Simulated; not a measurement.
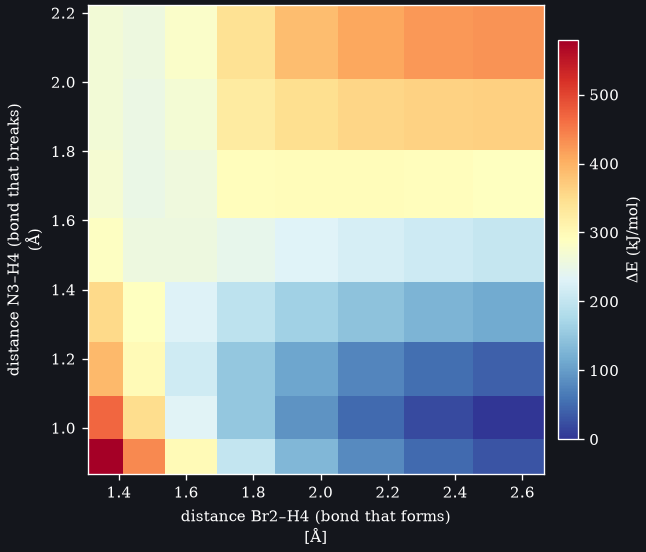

Energy landscape of the reacting system BrClH3NSi (fragments BrClH₃NSi where the first distance is long, ClH₂NSi + BrH where the second is long). 
- The first coordinate is: distance Br2–H4 (bond that forms); the second: distance N3–H4 (bond that breaks).
- Relaxed at each point: all other coordinates.
- The grid has 8 × 8 points.
- Points are written as (first, second).
- Energies are in kJ/mol, from the lowest grid point.
- Energies and slopes of some neighbouring points disagree (a jump in structure or state, or too coarse a mesh). The reference is spin-restricted, so regions where a bond is pulled apart into radicals lie too high.
- These are results of an electronic-structure code, RKS B3LYP-D4/def2-SVP, not measurements.

Drawn: one coloured cell a grid point. 

**Describe this landscape.**

The lowest grid point is at (2.559 Å, 1.023 Å). It lies at the edge of the scanned range, so the true minimum may lie outside. Some other grid points that lie below all their computed neighbours, which need not make them true minima: (1.464 Å, 1.706 Å) (251 kJ/mol higher). The highest grid point, (1.359 Å, 0.918 Å), lies 579 kJ/mol above the lowest.

Each point was launched as `dft run input.yaml --threads 1 --pin off --max-ram 2560MiB --backend cpu --events-out ev --progress --plain --runs-dir out`. Time for the 64 points that were run: 38 min on 1 thread of Arm Neoverse V1, on a shared host.
